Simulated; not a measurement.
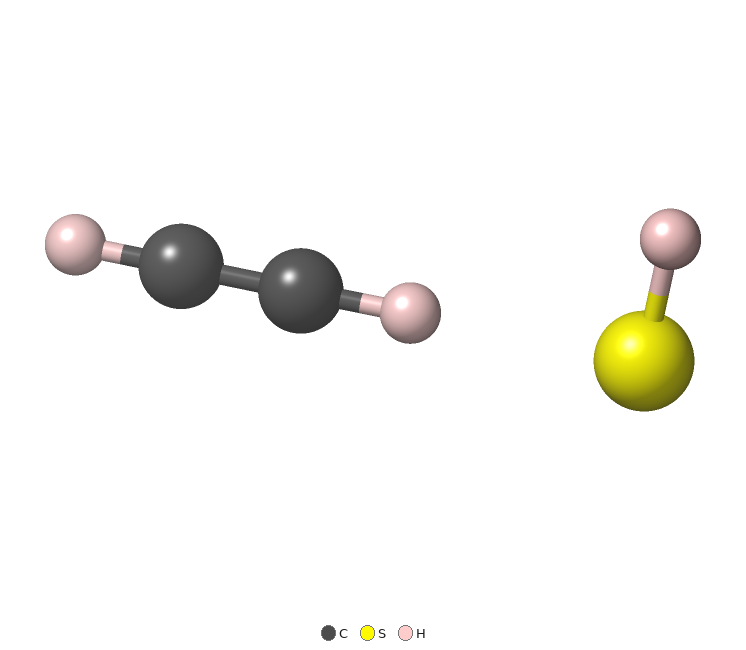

State: charge −1, singlet. The geometry was computed by an optimisation with PBE0-D4/def2-TZVPD. No frequency run is at hand to confirm it as a minimum. Method: RHF-CCSD(T), frozen core/def2-TZVPPD.

Q: Estimate the T1 diagnostic.

A: 0.012.

The CCSD(T)/def2-TZVPPD run behind this (6 atoms in its input) took 23 s on 2 threads of Arm Neoverse V1. The host was shared, and the program was a development build.
